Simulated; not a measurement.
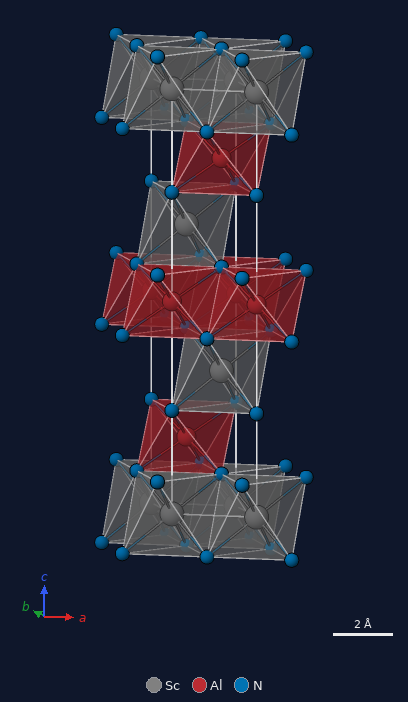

*The structure as given in the input (polyhedral view of the cell 3 times as large as that of the calculation, set on its symmetry axes, seen slightly off an axis; polyhedra are completed across the faces of the cell).*

**Run report: ScAlN₂, Wannier-function calculation**

The run: Wannier-function calculation of ScAlN₂ (R-3m, 4 atoms in the cell). Method and program: maximally localised Wannier functions of PBE bands, plane waves, PAW, no spin polarisation.

The structure was built on a prototype by a generator; it need not be a known phase. The geometry comes from this level: r2SCAN. It belongs to a series of runs on one base structure; here: metal d and anion p, disentangled.

## The input
```yaml
crystal:
  lattice:
    - [1.5184655389, 0.8766864876, 4.9153867985]
    - [-1.5184655389, 0.8766864876, 4.9153867985]
    - [0.0, -1.7533729753, 4.9153867985]
  atoms:
    - { symbol: Sc, position: [1.0, 0.0, 0.0] }
    - { symbol: Al, position: [0.5, 0.5, 0.5] }
    - { symbol: "N", position: [0.2433103314, 0.2433103314, 0.2433103314] }
    - { symbol: "N", position: [0.7566896686, 0.7566896686, 0.7566896686] }
kpoints:
  mp_grid: { grid: [8, 8, 8] }
  band_path:
    path:
      - [[0.0, 0.0, 0.0], [0.5, 0.5, 0.5], [0.8121261998906, 0.1878738001094, 0.5]]
      - [[0.5, -0.1878738001094, 0.1878738001094], [0.5, -7.947691553157e-18, 2.739180490755e-17], [0.0, 0.0, 0.0], [0.3439369000547, -0.3439369000547, 1.686429125532e-17]]
      - [[0.6560630999453, -1.589538310631e-17, 0.3439369000547], [0.5, -1.589538310631e-17, 0.5], [0.0, 0.0, 0.0]]
    npoints: 10
hamiltonian:
  xc: pbe
scf:
  occupations: { method: fixed }
  n_extra_bands: 11
output:
  forces: false
  stress: false
  eigenvalues: true
  wannier:
    kmesh: [6, 6, 6]
    projections: [{ species: Sc, l: d, shell: 3 }, { species: "N", l: p, shell: 2 }]
    minimise: true
    write_hr: true
    conv_tol: 1.0e-08
    max_iter: 3000
    disentanglement: { window: [2.27, 22.02], frozen_window: [6.27, 14.02] }
  write_density: true
  write_potential: true
  elf: true
  volumetric_format: npy
```

## File wannier.win
```
! dft wannier90 interface
! projections by site (counted from 0) and shell: 0 3D, 2 2P, 3 2P
! states of the run's bands (counted from 1): 1-20
num_bands = 20
num_wann  = 11
num_iter  = 2000
conv_tol = 1e-8
conv_window = 5
dis_win_min = 2.27
dis_win_max = 22.02
dis_froz_min = 6.27
dis_froz_max = 14.02
dis_num_iter = 10000
guiding_centres = true
write_hr = true

begin unit_cell_cart
Ang
       1.5184655388950186       0.8766864876195427        4.915386798502973
      -1.5184655388950186       0.8766864876195427        4.915386798502973
                      0.0      -1.7533729752890852        4.915386798494055
end unit_cell_cart

begin atoms_frac
Sc                       1.0                      0.0                      0.0
Al                       0.5                      0.5                      0.5
N               0.2433103314             0.2433103314             0.2433103314
N               0.7566896686             0.7566896686             0.7566896686
end atoms_frac

mp_grid = 6 6 6
```

Machine: 4 threads of Arm Neoverse V1, 24 GiB of memory available, shared host.

Command:
```bash
dft run input.yaml --threads 4 --pin off --max-ram 3686MiB --backend cpu --events-out ev --progress --plain --runs-dir out
```

## The program's output
```
basis.fft_grid_basis auto: the FFT boxes are laid along the combinations [[1, -1, 0], [0, 1, 0], [0, -1, 1]] of the cell's own vectors, 3.037, 5.219 and 3.037 Å long. The dense box has 24×36×24 points. Along the cell's own vectors, as sized, it would have 36×36×36, 2.25 times as many. Of the 12 symmetry operations that the crystal satisfies within crystal.symmetry.tolerance (time reversal apart; of a slab, those that keep its plane) the dense box along the cell's own vectors carries 12, and the one as laid loses 8 of those. basis.fft_grid_basis: typed keeps the cell's own vectors: state it where this run's energies or levels are differenced outside the engine with another run's, or held beside a run that keeps those vectors. Those combinations have planes normal to reciprocal vector 3, as the cell's own vectors have. Each planar average written beside output.write_density, output.write_potential has a row for each plane of the box: 24. The volumetric files lie along those combinations, not along the cell's own vectors: a cube or XSF file states them, and fields.json those of NumPy files.
scf.n_extra_bands = 11 over 12 filled bands (N_el = 24.0): the run solves 23 bands
Engine: dft, aarch64-unknown-linux-gnu
Pseudopotentials: kind: paw
Pseudopotential: Sc, paw, valence charge 11, recommended cutoff 420 eV (normal), Sc.paw
Pseudopotential: Al, paw, valence charge 3, recommended cutoff 420 eV (normal), Al.paw
Pseudopotential: N, paw, valence charge 5, recommended cutoff 420 eV (normal), N.paw
Functional definition: PBE
  parameter kappa = 0.804
  parameter beta = 0.06672455060314922
  exchange = pbe_x(kappa = kappa, mu = beta*pi^2/3)
  correlation = pbe_c(beta = beta)
Crystal: 4 atoms, lattice volume = 39.261 Å³
Basis set: ecut = 420 eV, 773 PW (Γ), FFT grids on a1−a2, a2, −a2+a3
Bands: 23, of which v1, the nominal top of the filled ones, is band 12 counted from 1 (11 counted from 0)
Symmetry: 12 space group operations
Space group: R-3m (ITA 166), of the structure as read, at distance tolerance 3.4e-5 Å
k-points: 65 of 512
Non-local potential: Sc, projectors of the file, l = 0: 3, l = 1: 2, l = 2: 3, l = 3: 1
Non-local potential: Al, projectors of the file, l = 0: 2, l = 1: 2, l = 2: 1
Non-local potential: N, projectors of the file, l = 0: 2, l = 1: 2, l = 2: 1
PAW form: soft (Blöchl's): semilocal exchange-correlation on the pseudo side does not see the compensation charge
PAW one-centre angular grid: Sc, 590 points (default); XC on 64 Gauss nodes
PAW one-centre angular grid: Al, 110 points (default); XC on 64 Gauss nodes
PAW one-centre angular grid: N, 110 points (default); XC on 64 Gauss nodes
Initial density: superposition of atomic densities (neutral atoms: chi_scale 0, normalization atom), corrected by the library's trained network
Initial wavefunctions: pseudopotential atomic-orbital guess
Functional: x = pbe(κ = 0.804, μ = 0.2195149727645171), c = pbe(β = 0.06672455060314922)
SCF iter   1: F=—  HF=-3447.186846 eV  |F-HF|=—  |Δ(HF+E_count)|=         —  Δρ=1.85e-3  dr2=1.53e-3  ethr=1.77e-3  ⟨swp⟩=4.0  Hψ=5752  notcnv=0  defer=534
preconditioner: auto → none  [insulator: Δε(μ)=0.770 eV  Ē_g=19.554 eV  n_scr=8 (ndim 8)  ℏωp=27.8 eV  f_vac=0.000  ε∞_Penn≈3.0]
SCF iter   2: F=—  HF=-3447.186403 eV  |F-HF|=—  |Δ(HF+E_count)|=   4.44e-4  Δρ=1.35e-3  dr2=1.08e-3  ethr=6.38e-6  ⟨swp⟩=2.8  Hψ=2783  notcnv=0  defer=580
SCF iter   3: F=—  HF=-3447.186232 eV  |F-HF|=—  |Δ(HF+E_count)|=   1.71e-4  Δρ=6.51e-4  dr2=1.58e-4  ethr=4.52e-6  ⟨swp⟩=2.2  Hψ=1674  notcnv=0  defer=580
SCF iter   4: F=—  HF=-3447.186248 eV  |F-HF|=—  |Δ(HF+E_count)|=   1.56e-5  Δρ=1.98e-4  dr2=1.28e-5  ethr=6.58e-7  ⟨swp⟩=1.9  Hψ=1577  notcnv=0  defer=315
SCF iter   5: F=—  HF=-3447.186254 eV  |F-HF|=—  |Δ(HF+E_count)|=   6.61e-6  Δρ=6.02e-5  dr2=5.03e-7  ethr=5.33e-8  ⟨swp⟩=2.6  Hψ=1726  notcnv=0  defer=312
SCF iter   6: F=-3447.186255 eV  HF=-3447.186255 eV  |F-HF|=2.04e-9  |Δ(HF+E_count)|=   8.75e-7  Δρ=8.61e-6  dr2=2.15e-8  ethr=4.17e-10  ⟨swp⟩=6.9  Hψ=6665  notcnv=0
SCF 1 converged in 6 iterations: F = -3447.186255 eV  dr2 = 2.15e-8
  greatest PAW one-centre occupation: 0.998 electrons in one spin orbital (limit 2), on the Sc atom at site 0 (counted from 0), in its partial waves of l = 0
```

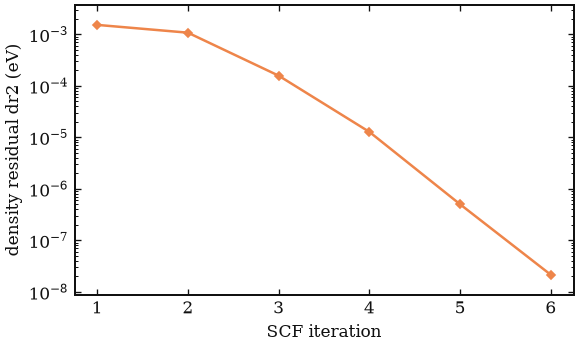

*Convergence of the self-consistent field: density residual dr2 against the SCF iteration.*

The residual falls at every step.

```
NSCF: frozen V_eff on 73 k-points
NSCF: frozen V_eff on 35 k-points
the Wannier pass solved 35 of the 216 points of its mesh, and has the states at the others by symmetry: states obtained by the crystal's operations at points that were solved too leave a residual of 1.82e-13 eV (read by the count's bands and the next), within 8.33e-6 eV
NSCF: frozen V_eff on 35 k-points
the Wannier pass solved 35 of the 216 points of its mesh, and has the states at the others by symmetry: states obtained by the crystal's operations at points that were solved too leave a residual of 4.90e-13 eV (read by the count's bands and the next), within 8.33e-6 eV
SCF converged after 6 iterations
Free energy (F): -3447.186255 eV
Harris-Foulkes:  -3447.186255 eV  (|F-HF|=2.04e-9)
Internal energy: -3447.186255 eV  (E = F + TS)
E sigma→0 (E₀):  -3447.186255 eV
Fermi energy:    12.265083 eV
--- Per-component energies (eV) ---
  E_band       = -57.878744
  E_kinetic    = 557.363033
  E_local      = -1110.008375  (includes V_loc(G=0)·N_el)
  E_nonlocal   = 179.265129
  E_hartree    = 395.252106
  E_xc         = -270.008354
  E_vxc        = -318.753838  (∫ρ·V_xc dr)
  E_paw        = -1676.279861  (= ΣΔE_a)
  E_vpaw       = -156.248314  (= ΣTr[D̂ρ^β])
  E_aug_tail   = 0.000194  (compensation charges beyond the density's cutoff)
  E_ewald      = -1522.770127
  E_smearing   = -0.000000  (= −TS)
  E_closure    = 0.000000  (closes the sum)
  Σ components = -3447.186255   (vs F -3447.186255, Δ=0.00e0)
--- Band table (eV; the first three rows and the last of 65) ---
  k-point 0: bands = ["-36.0729", "-14.9043", "-14.4176", "-14.4176", "-3.6423", "-0.7359", "6.0039", "9.9483", "9.9483", "11.9204", "11.9204", "12.2651", "15.3226", "15.5035", "15.5035", "17.3370", "17.8219", "17.8219", "18.0455", "23.5688", "23.5688", "25.2722", "26.6406"]
  k-point 1: bands = ["-36.0571", "-14.8752", "-14.5341", "-14.4408", "-3.3803", "-0.7475", "6.3096", "9.3910", "9.8956", "10.8839", "11.6336", "11.8728", "15.2360", "15.6104", "15.9049", "17.4182", "17.8346", "18.3506", "19.4229", "22.7299", "24.1075", "24.7268", "25.2089"]
  k-point 2: bands = ["-36.0189", "-14.8172", "-14.7920", "-14.4962", "-2.6975", "-0.7390", "6.8569", "8.4059", "9.1169", "9.6341", "10.9020", "11.2944", "14.8100", "16.2856", "16.6392", "17.6932", "17.9360", "19.8793", "20.8000", "22.4318", "23.4275", "24.6550", "25.0952"]
  k-point 64: bands = ["-36.0727", "-14.9214", "-14.4178", "-14.4178", "-2.8605", "-1.8968", "8.3817", "9.0899", "10.3314", "10.3314", "11.3360", "11.3360", "15.2658", "15.6711", "15.6711", "17.7488", "17.7488", "18.4461", "19.0539", "23.2298", "25.2482", "25.2482", "25.2780"]
Wannier search: line search 1 of at most 3000: gauge-dependent spread (as the search counts it) 0.4631900 Å², largest recent change 2.2e-1 Å² and fall left 1.7e-4 Å² against conv_tol 1.0e-8 Å², 0 stops escaped
```

## File wannier.spreads.toml
```
omega_i_ang2 = 13.275433706239554
omega_d_ang2 = 0.0011971579492660658
omega_od_ang2 = 0.4409491111768539
omega_total_ang2 = 13.717579975365673
least_projectability = 0.45153825834981676
b_vectors_match_mmn = true
n_iter = 37
converged = true
rejected_fitted_steps = 0
dis_converged = true
dis_n_iter = 134
dis_n_moved = 0
dis_level_miss = 0.0010505582646896411

[[wannier]]
r = [-0.0000016439214947350936, -0.07386436571197957, 11.236225453497067]
spread = 1.217940918511701

[[wannier]]
r = [0.000001958993593784981, 0.0738601804265199, 3.5099419240198935]
spread = 1.2179469135948953

[[wannier]]
r = [0.06397327848572082, -0.03693503578564309, 3.5099257022925467]
spread = 1.2179531319857677

[[wannier]]
r = [-0.06396968090070275, 0.03692984576775717, 11.236225164995092]
spread = 1.2179618861347876

[[wannier]]
r = [0.0639737135661449, 0.036937412551506864, 11.236235322565687]
spread = 1.2179749354089182

[[wannier]]
r = [-0.06397694761129444, -0.036928723844681446, 3.5099275834251253]
spread = 1.2179776277103525

[[wannier]]
r = [1.518465490354039, 0.8766865445360625, 4.915386723918087]
spread = 1.2557854533140542

[[wannier]]
r = [1.5184654296316873, 0.8766863599561058, 4.915386865010903]
spread = 1.2564170203535703

[[wannier]]
r = [1.5184662266020004, 0.8766865115892647, 4.915386851643088]
spread = 1.2566923722880858

[[wannier]]
r = [1.5184655351067333, 0.876686465557675, 4.915386820476444]
spread = 1.320230253288642

[[wannier]]
r = [1.5184655204296091, 0.8766865136918833, 4.915386775956264]
spread = 1.3206994627746944

[[curvature_check]]
after_line_search = 22
omega_tilde_before_ang2 = 0.4559687288906021
krylov_steps = 33
lowest_ritz_value_ang2 = -0.01825681854425847
residual_ang2 = 7.72617191187596e-18
settled = true
first_negative_step = 3
curvature_along_ang2 = -0.013224872603857867
angle_rad = 0.7153689244205411
omega_tilde_after_ang2 = 0.4518535344796101
outcome = "escaped"

[[curvature_check]]
after_line_search = 37
omega_tilde_before_ang2 = 0.44214626912612
krylov_steps = 28
lowest_ritz_value_ang2 = 3.3705599793485678e-6
residual_ang2 = 1.5751068223822024e-14
settled = true
outcome = "no-negative-curvature"
```

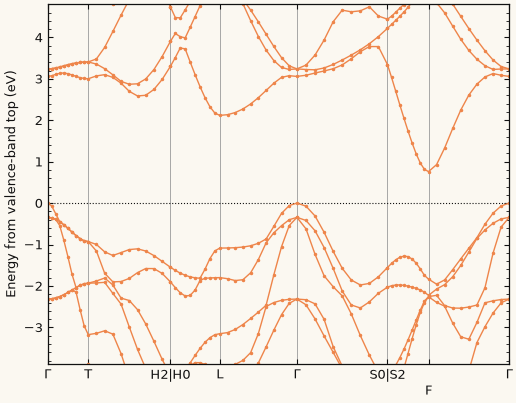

*Band structure along Γ–T–H2|H0–L–Γ–S0|S2–F–Γ, with energies from the valence-band top.*

There is a gap of 0.76 eV on this path, indirect, from Γ to F.

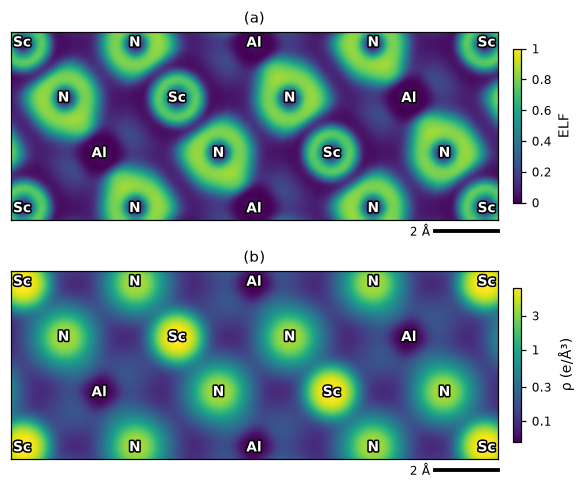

*(a) electron localisation function; (b) valence electron density on the (110) plane of the conventional cell.*

The plane passes through Sc, Al and N nuclei. Al–N (2.09 Å): ρ is about 0.47 e/Å³ halfway; the ELF is about 0.80 at the midpoint. Sc–N (2.20 Å): ρ is about 0.45 e/Å³ halfway; the ELF is about 0.20 at the midpoint. Away from the nuclei the density in this plane falls to 0.09 e/Å³ at its lowest. The strong features right at Sc lie inside the PAW spheres (semicore, d or f shells) and say nothing about bonding. In a PAW calculation such maps are meaningful between the atoms, not at the nuclei.

## Key numbers

| quantity | value |
| --- | --- |
| outcome | converged |
| space group (tolerance 0.01 Å) | R-3m (166) |
| electrons treated | 24 |
| free energy | −3447.1863 eV |
| total spread of the Wannier functions | 13.718 Å² |
| Fermi energy | 12.265 eV |
| gap on the k-point mesh | 0.76 eV |
| wall time | 3.9 s (CPU time 13 s) |
| peak memory | 0.44 GiB |
